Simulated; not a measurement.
# Se on Mo(110), shortbridge start, 2x2 cell: photoemission fingerprints

Aim: how the adsorbate changes the work function, the valence spectrum and the core levels in Se on Mo(110), shortbridge start, 2x2 cell.

Calculated with an electronic-structure code; DFT, PBE, plane-wave PAW, scalar-relativistic; PAW set soft_1.

## (1) The structure

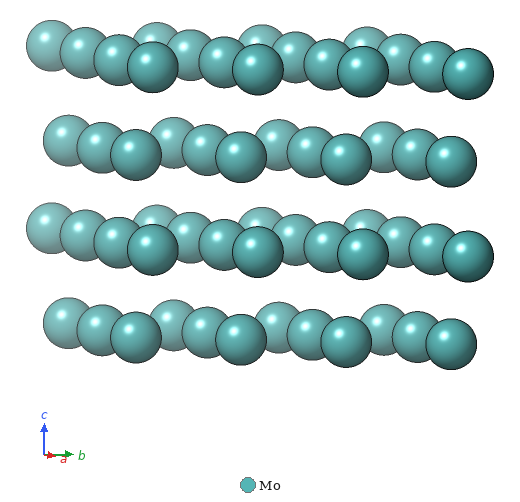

The cell as given, from the side, with the c axis up (molybdenum teal). 3×3×1 cells are drawn. Some periodic images of atoms are drawn too.

The cell holds 4 atoms: 4 Mo. Cell: a = 3.160 Å, b = 2.737 Å, c = 21.703 Å, α = 90.0°, β = 90.0°, γ = 54.7°. It derives from Mo. Vacuum lies along c.

## (2) The clean face

The clean face is the reference for what the added atoms change.

Input file input.yaml:

```yaml
crystal:
  lattice:
    - [3.16, 0.0, 0.0]
    - [1.58, 2.2344574285, 0.0]
    - [0.0, 0.0, 21.7033722856]
  atoms:
    - { symbol: Mo, position: [0.0, 0.0, 0.654431583] }
    - { symbol: Mo, position: [0.5, 0.0, 0.551477194] }
    - { symbol: Mo, position: [0.0, 0.0, 0.448522806] }
    - { symbol: Mo, position: [0.5, 0.0, 0.345568417] }
kpoints:
  mp_grid: { grid: [18, 18, 1] }
scf:
  occupations: { method: fermi_dirac, width: 0.05 }
  n_extra_bands: 12
hamiltonian:
  xc: pbe
  pseudopotentials: { kind: paw, paw: { folder: soft_1 } }
output:
  forces: true
  write_potential: true
  volumetric_format: []
  dos:
    projected: true
    de: 0.05
    e_range: [-30, 12]
    method: { smearing: { sigma: 0.1, scheme: gaussian } }
efield:
  axis: 3
  dipole_correction: true
relax:
  f_tol: 0.03
  max_steps: 50
  constraints: [{ sites: [2, 3] }]
```

Launch:

```sh
$ dft run input.yaml --threads 8 --pin off --max-ram 40960MiB --backend cuda --events-out ev --progress --plain --runs-dir out
```

Numbers of over 12 decimals in the logs are rounded to 6 here.

The log of the run:

```text
The last accepted step is kept in <dir> (removed where the run ends without a failure and the disk answers)
scf.n_extra_bands = 12 over 28 filled bands (N_el = 56.0): the run solves 40 bands
Engine: dft, aarch64-unknown-linux-gnu
Pseudopotentials: kind: paw
Pseudopotential: Mo, paw, valence charge 14, recommended cutoff 420 eV (normal), soft_1/Mo.paw
Functional definition: PBE
  parameter kappa = 0.804
  parameter beta = 0.066725
  exchange = pbe_x(kappa = kappa, mu = beta*pi^2/3)
  correlation = pbe_c(beta = beta)
[...]
Crystal: 4 atoms, lattice volume = 153.245 Å³
Basis set: ecut = 420 eV, 3051 PW (Γ), exchange–correlation on 48×40×300 points (8 copies of the dense FFT grid, shifted against one another)
Bands: 40, of which v1, the nominal top of the filled ones, is band 28 counted from 1 (27 counted from 0)
Symmetry: 4 space group operations
k-points: 91 of 324
Non-local potential: Mo, projectors of the file, l = 0: 3, l = 1: 2, l = 2: 2, l = 3: 1
PAW form: soft (Blöchl's): semilocal exchange-correlation on the pseudo side does not see the compensation charge
PAW one-centre angular grid: Mo, 590 points (default); XC on 64 Gauss nodes
Initial density: superposition of atomic densities (neutral atoms: chi_scale 0, normalization atom)
Initial wavefunctions: pseudopotential atomic-orbital guess
[...]
Functional: x = pbe(κ = 0.804, μ = 0.219515), c = pbe(β = 0.066725)
SCF iter   1: F=—  HF=-19824.755437 eV  |F-HF|=—  |Δ(HF+E_count)|=         —  Δρ=6.71e-2  dr2=1.73e1  ethr=3.10e-3  p=0.000 e·Å  D=1.30e-13 V/Å  ΔV_dip=-0.00 eV  dr2_dipole=3.23e-7  V_vac-E_F(+/−)=6.01/6.01 eV  ⟨swp⟩=8.7  Hψ=17505  notcnv=0
efield: sawtooth ramp at fractional position 0.9500 (placed from the atoms, in the widest stretch of the axis that holds none; the zero of the levels goes with the place), width 0.1000; the density the first Hamiltonian is built on has a dipole p = 0.000 e·Å; the dipole correction subtracts the counter field D = 1.30e-13 V/Å, which shifts the + side's vacuum level by -0.00 eV against the − side's; the planar-averaged density in the ramp window peaks in size at 8.7e-7 e/Å³
preconditioner: auto → LDOS  [metal: Δε(μ)=0.010 eV  Ē_g=5.641 eV  σ=0.050 eV  W_gap=0.05  n_scr=14 (ndim 8)  ℏωp=14.7 eV  f_vac=0.503  D(μ)=3.77/eV (n_scr^D=14)  β→1.0]
SCF iter   2: F=—  HF=-19822.661158 eV  |F-HF|=—  |Δ(HF+E_count)|=    2.09e0  Δρ=4.21e-2  dr2=5.14e0  ethr=3.10e-3  p=-0.000 e·Å  D=-5.66e-5 V/Å  ΔV_dip=0.00 eV  dr2_dipole=1.24e-5  V_vac-E_F(+/−)=4.91/4.91 eV  ⟨swp⟩=3.7  Hψ=10234  notcnv=0  defer=120
[...]
SCF iter   8: F=-19821.683397 eV  HF=-19821.683400 eV  |F-HF|=2.83e-6  |Δ(HF+E_count)|=   8.83e-6  Δρ=3.82e-5  dr2=4.78e-6  ethr=4.02e-8  p=0.000 e·Å  D=8.17e-7 V/Å  ΔV_dip=-0.00 eV  dr2_dipole=6.40e-12  V_vac-E_F(+/−)=4.71/4.71 eV  ⟨swp⟩=20.6  Hψ=40181  notcnv=0
SCF 1 converged in 8 iterations: F = -19821.683397 eV  dr2 = 4.78e-6
  greatest PAW one-centre occupation: 0.999 electrons in one spin orbital (limit 2), on the Mo atom at site 2 (counted from 0), in its partial waves of l = 0
relax step   1: F+E_penalty+E_count = -19821.68339723 eV  Δ(F+E_penalty+E_count) = +0.000e0 eV  max|allowed force component| = 6.244e-1 eV/Å  Δτ_max = 0.0000 Å  (8 SCF iters, dr2 threshold 2.25e-5 eV, accepted)
[...]
efield: sawtooth ramp at fractional position 0.9500 (handed on by an earlier solve), width 0.1000; the density the first Hamiltonian is built on has a dipole p = 0.000 e·Å; the dipole correction subtracts the counter field D = 7.31e-7 V/Å, which shifts the + side's vacuum level by -0.00 eV against the − side's; the planar-averaged density in the ramp window peaks in size at 7.2e-6 e/Å³
preconditioner: auto → LDOS  [metal: Δε(μ)=0.022 eV  Ē_g=5.267 eV  σ=0.050 eV  W_gap=0.11  n_scr=14 (ndim 8)  ℏωp=14.7 eV  f_vac=0.522  D(μ)=3.89/eV (n_scr^D=14)  β→1.0]
[...]
SCF 2 converged in 6 iterations: F = -19821.668068 eV  dr2 = 9.25e-6
  greatest PAW one-centre occupation: 0.999 electrons in one spin orbital (limit 2), on the Mo atom at site 1 (counted from 0), in its partial waves of l = 0
relax step   2: F+E_penalty+E_count = -19821.66806818 eV  Δ(F+E_penalty+E_count) = +1.533e-2 eV  max|allowed force component| = 9.087e-1 eV/Å  Δτ_max = 0.1941 Å  (6 SCF iters, dr2 threshold 2.44e-5 eV, rejected (line search))
[...]
SCF 3 converged in 8 iterations: F = -19821.712902 eV  dr2 = 2.84e-8
relax step   3: F+E_penalty+E_count = -19821.71290197 eV  Δ(F+E_penalty+E_count) = -2.950e-2 eV  max|allowed force component| = 2.493e-1 eV/Å  Δτ_max = 0.0952 Å  (8 SCF iters, accepted)
[...]
relax step   4: F+E_penalty+E_count = -19821.71474830 eV  Δ(F+E_penalty+E_count) = -1.846e-3 eV  max|allowed force component| = 9.072e-2 eV/Å  Δτ_max = 0.0321 Å  (5 SCF iters, dr2 threshold 3.88e-6 eV, accepted)
[...]
relax step   5: F+E_penalty+E_count = -19821.71542063 eV  Δ(F+E_penalty+E_count) = -6.723e-4 eV  max|allowed force component| = 7.114e-4 eV/Å  Δτ_max = 0.0138 Å  (5 SCF iters, dr2 threshold 1.09e-6 eV, accepted)
[...]
SCF 6 converged in 3 iterations: F = -19821.715421 eV  dr2 = 1.76e-8
relax step   6: F+E_penalty+E_count = -19821.71542077 eV  Δ(F+E_penalty+E_count) = -1.414e-7 eV  max|allowed force component| = 5.225e-4 eV/Å  Δτ_max = 0.0000 Å  (3 SCF iters, accepted)
[...]
SCF converged after 3 iterations
Free energy (F): -19821.715421 eV
Harris-Foulkes:  -19821.715421 eV  (|F-HF|=3.02e-10)
Internal energy: -19821.685199 eV  (E = F + TS)
E sigma→0 (E₀):  -19821.700310 eV
Entropy (-TS):   -0.030222 eV (-7.555 meV/atom)
Fermi energy:    5.963185 eV
Dipole field:    D = 0.006101 V/Å  (p = 0.005167 e·Å, saw-weighted, corrected)
Work function:   Φ+ = 4.5834 eV   Φ− = 4.7158 eV
Levels:          The Fermi level and band energies are counted from a zero that moves with the ramp; work functions are not
--- Per-component energies (eV) ---
  E_band       = -1060.982153
  E_kinetic    = 1682.657671
  E_local      = -55585.975762  (includes V_loc(G=0)·N_el)
  E_nonlocal   = 594.953147
  E_hartree    = 26880.336792
  E_xc         = -701.178676
  E_vxc        = -873.734285  (∫ρ·V_xc dr)
  E_paw        = -12847.597885  (= ΣΔE_a)
  E_vpaw       = -639.557222  (= ΣTr[D̂ρ^β])
  E_aug_tail   = 0.000195  (compensation charges beyond the density's cutoff)
  E_efield     = 0.000016  (sawtooth field / dipole correction)
  E_vefield    = 0.007344  (∫n·V_field dr)
  E_ewald      = 20155.119303
  E_smearing   = -0.030222  (= −TS)
  E_closure    = 0.000000  (closes the sum)
  Σ components = -19821.715421   (vs F -19821.715421, Δ=0.00e0)
--- Forces (eV/Å), atoms counted from 1 ---
  atom   1  Mo     0.00000000     0.00000000     0.00035457
  atom   2  Mo     0.00000000    -0.00000000    -0.00052247
  atom   3  Mo     0.00000000    -0.00000000    -0.57897292
  atom   4  Mo     0.00000000     0.00000000     0.57905790
  max |Σ_I F_I| component: 8.29e-5 eV/Å
--- Band table (eV; the first three rows and the last of 91) ---
  k-point 0: bands = [... 24 lower, 4.4995, 4.6074, 4.7542, 4.9235, 6.0939, 6.2933, 7.0635, 7.1055, ... 8 higher]
  k-point 1: bands = [... 24 lower, 4.5874, 4.6056, 4.7143, 4.8672, 5.8377, 6.2403, 6.4772, 6.7783, ... 8 higher]
  k-point 2: bands = [... 24 lower, 4.5703, 4.7067, 4.8104, 4.9571, 5.2423, 5.6350, 6.1009, 6.2602, ... 8 higher]
  k-point 90: bands = [... 24 lower, 4.3949, 4.5668, 4.8407, 5.0405, 5.2976, 6.2970, 6.9492, 7.4987, ... 8 higher]
--- Relaxed structure (6 steps of the walk, 5 accepted, 0 SCFs on fresh bases) ---
  F+E_penalty+E_count = -19821.71542077 eV   max|allowed force component| = 5.225e-4 eV/Å
  atoms:
    - { symbol: Mo, position: [1.1443296162861757e-18, -2.2886592325723515e-18, 0.650187] }
    - { symbol: Mo, position: [0.500000, 1.6169109939506838e-19, 0.551777] }
    - { symbol: Mo, position: [0.0, 0.0, 0.448522806] }
    - { symbol: Mo, position: [0.500000, 0.0, 0.345568417] }
```

Elapsed: 6.3 s, on 1 × NVIDIA GB200 with 8 threads of Arm Neoverse V2, shared host; peak memory 1.4 GiB.

Relaxation path:

```csv
step,energy less that of the first step (eV),largest force component (eV/Å)
1,0.0000,0.6244
2,0.0153,0.9087
3,-0.0295,0.2493
4,-0.0314,0.0907
5,-0.0320,0.0007
6,-0.0320,0.0005
```

Relaxation step 2 was tried and not accepted.

Forces are held to the 4 operations that the run works with; a distortion that breaks them can't arise in this run.

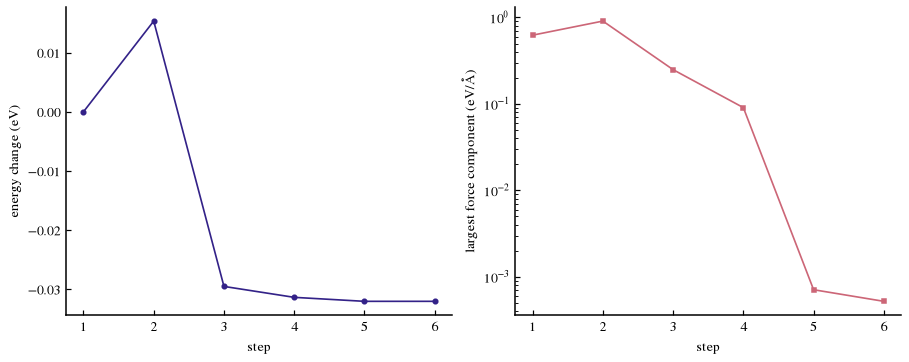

Energy and largest force along the relaxation.

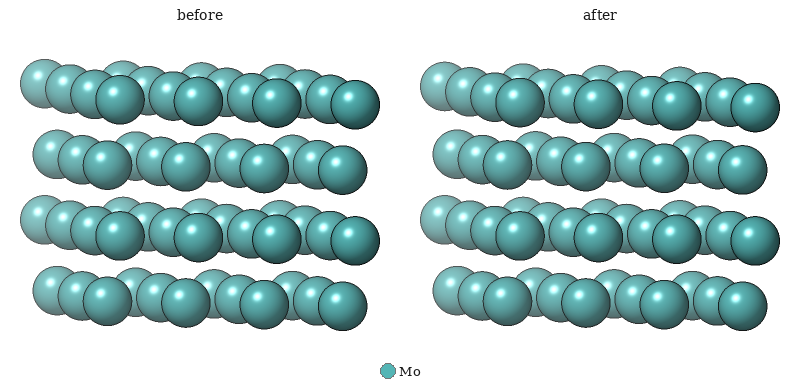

The structure before and after the relaxation, drawn at the same scale.

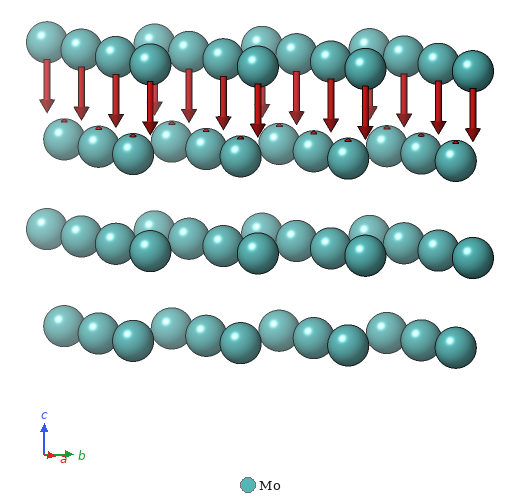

Displacements in the relaxation, exaggerated; the longest in the cell stands for 0.09 Å. 3×3×1 cells are drawn. Some periodic images of atoms are drawn too.

The atoms that moved most (Å):

```csv
atom,dx,dy,dz,length
Mo1,0.000,0.000,-0.092,0.092
Mo2,0.000,0.000,0.007,0.007
```

Final coordinates:

```xyz
4
Lattice="3.1600 0.0000 0.0000 1.5800 2.2345 0.0000 0.0000 0.0000 21.7034" Properties=species:S:1:pos:R:3
Mo    0.0000    0.0000   14.1112
Mo    1.5800    0.0000   11.9754
Mo    0.0000    0.0000    9.7345
Mo    1.5800    0.0000    7.5000
```

Numbers from this step:

```
free energy                                    : -19821.7154 eV
energy at zero smearing                        : -19821.7003 eV
smearing term TS                               : 0.03022 eV
Fermi energy                                   : 5.963 eV
symmetry operations                            : 4
zero of energy                                 : Fermi level
share of occupied states in no projected shell : 0.0127 of the occupied states in the window
DOS at the Fermi level                         : 3.605 states/eV/cell
work function, upper face                      : 4.584 eV
work function, lower face                      : 4.715 eV
```

The DOS has structure finer than the step of the table below, so its rows give means over 0.5 eV, whole bins alone (the curve runs from -8.47 to 2.02 eV). Peaks (eV: height): total -3.67: 6.91, -3.08: 6.57, -1.57: 6.06, 1.73: 7.80; Mo 4d -3.67: 5.92, -3.08: 6.37, -1.57: 5.36, 1.73: 7.48; Mo 5s -4.88: 1.00, -4.58: 1.09, -3.77: 0.982, -1.27: 0.627; Mo 5p* -3.67: 0.139, -1.68: 0.180, 0.82: 0.242.

* holds the states left over by the projection beside any projected weight of its own. DOS against E, zero at the Fermi level; means over each step; values in states/eV/cell:

```csv
E (eV),total,Mo 4d,Mo 5s,Mo 5p*
-7.5,0,0,0,0
-7.0,0.0226,1.9e-4,0.0221,3.0e-4
-6.5,0.210,0.00269,0.203,0.00395
-6.0,0.249,0.00917,0.232,0.00726
-5.5,0.468,0.0747,0.379,0.0149
-5.0,2.32,1.58,0.704,0.0370
-4.5,3.95,2.98,0.906,0.0666
-4.0,4.77,3.95,0.733,0.0853
-3.5,5.20,4.62,0.472,0.101
-3.0,5.81,5.61,0.110,0.0903
-2.5,5.25,5.00,0.154,0.0960
-2.0,5.18,4.74,0.314,0.133
-1.5,5.64,4.91,0.564,0.170
-1.0,4.12,3.47,0.495,0.153
-0.5,2.96,2.49,0.346,0.121
0.0,3.95,3.37,0.400,0.181
0.5,4.85,4.31,0.325,0.215
1.0,6.03,5.57,0.243,0.211
1.5,6.36,6.02,0.193,0.145
```

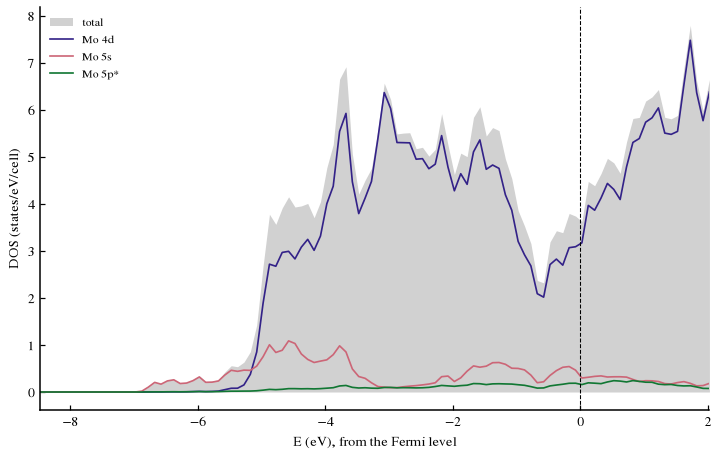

DOS, plotted against E.

The planar mean, electrostatic potential oscillates, so the rows of the table below give means over windows of 1 Å about each position, cut where the curve ends. Its maxima inside the range that stand out by 2 % of the span (Å: eV): 8.7: -2.18, 10.9: -2.20, 13.0: -3.08. Its minima: 7.5: -22.4, 9.7: -22.9, 12.0: -22.9, 14.2: -22.3.

From the Fermi level. The planar mean, electrostatic potential by z; means over each step:

```csv
z (Å),"planar mean, electrostatic potential (eV)"
0,4.67
1,4.70
2,4.72
3,4.71
4,4.69
5,4.49
6,2.40
7,-13.2
8,-13.4
9,-9.10
10,-17.7
11,-6.01
12,-19.7
13,-6.69
14,-19.0
15,-5.01
16,3.66
17,4.50
18,4.58
19,4.58
20,4.58
21,4.61
```

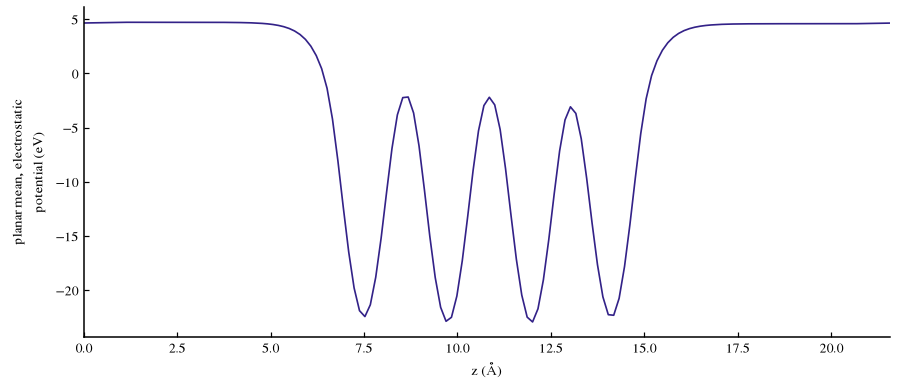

Planar mean, electrostatic potential against z.

The spectra weight each projected shell by its atomic cross section (Dirac–Hartree–Slater) and angular factor, for unpolarised light with the analyser at 90° from the beam. Broadening, on top of any smearing of the DOS itself: a Gaussian of 0.3 eV and a Lorentzian of 0.2 eV plus 0 times the binding energy (full widths), Fermi edge at 20 K. Each atom is damped by exp[−depth/(λ cos θ)], θ = 0° from the normal, λ from the universal curve. Curves are cut 10 eV under the photon energy, above any shell that the free atom's threshold puts out of reach, or at the lower edge of the window: 8.5 eV at 21.2 eV, 8.5 eV at 100 eV, 8.5 eV at 1486.7 eV and 8.5 eV at 9251.7 eV. Dipole terms alone, which is rough above 3 keV; no background, satellites or final-state effects.

How the area divides among the shells (%):

```csv
shell,21.2 eV,100 eV,1486.7 eV,9251.7 eV
Mo 5s,0.1,15.3,4.1,41.4
Mo 4d,99.8,84.3,95.7,57.5
```

Cross sections used, in Mb an electron:

```csv
shell,21.2 eV,100 eV,1486.7 eV,9251.7 eV
Mo 5s,0.022,0.014,2.2e-4,5.6e-6
Mo 4d,5.0,0.021,8.4e-4,1.5e-6
```

At the Fermi level the DOS is 3.60 states/eV a cell, and on the broadened curves Mo 4d holds 86 % of the total there.

(Part 1 of 3 ends here.)

[Logs are printed without paths, hosts, clocks, repeated set-up lines and the standing remarks that a program may print on its own settings, such as how far it seeks lower states.]

[Hosts, paths, dates, database ids (printed as entryN), source tags and the programs' standing remarks are cut or masked in the printed files.]

[Maps of the electrostatic potential energy from the program leave out the sawtooth potential of an applied field or a dipole correction, so their vacuum need not be flat; work functions include it.]
